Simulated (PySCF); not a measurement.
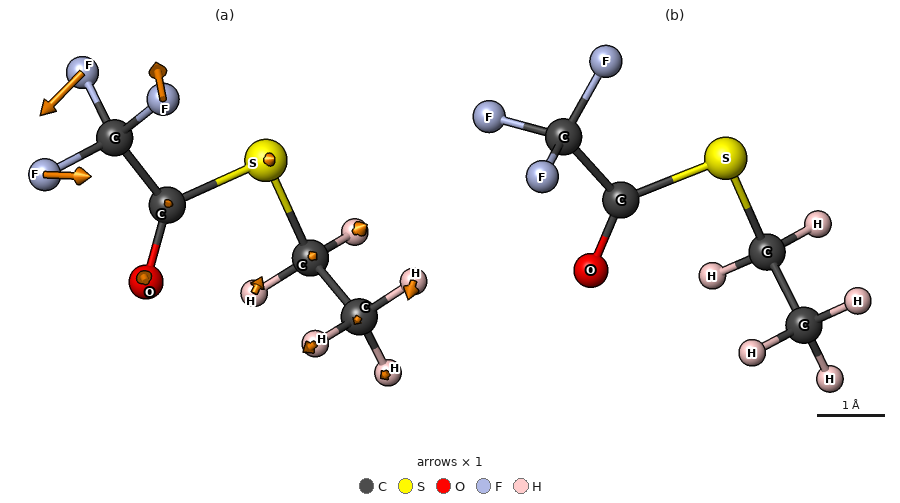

The structure of C₄H₅F₃OS before (left) and after (right) a relaxation, at one scale. The orange arrows give the displacements, at their true length.

A ball-and-stick model, seen from a free direction.

The start comes from GFN2-xTB. Its atoms were then displaced at random by about 0.01 Å.

Computed with PySCF 2.14.0, density-fitted response routines, PBE0-D3(BJ)/def2-TZVP geometry optimisation, gas phase. 

What changed between the two?

Answer. After 22 geometry steps the energy has fallen by 3.61 kcal/mol. The atom that moves furthest after the best rigid fit is an F atom (0.94 Å). Largest moves by element: F 0.94 Å, H 0.34 Å, O 0.33 Å, S 0.24 Å, C 0.16 Å. Near-neighbour distances that change, for instance: C–C 1.508 → 1.548 Å, C–H 1.066 → 1.090 Å, C–F 1.351 → 1.329 Å, C–S 1.764 → 1.746 Å. Among the angles between lasting bonds that change: O–C–C 124.6° → 119.3°, S–C–O 122.7° → 126.5°, H–C–H 111.7° → 108.6°. Among other motions, groups turn about C–C by about 55°.

Run time: the PBE0-D3(BJ)/def2-TZVP geometry optimisation behind this (14 atoms in its input) took 5.2 min of wall time on 2 threads of AMD EPYC 9R45, with a peak memory of 2.2 GiB. The host was shared with other jobs.
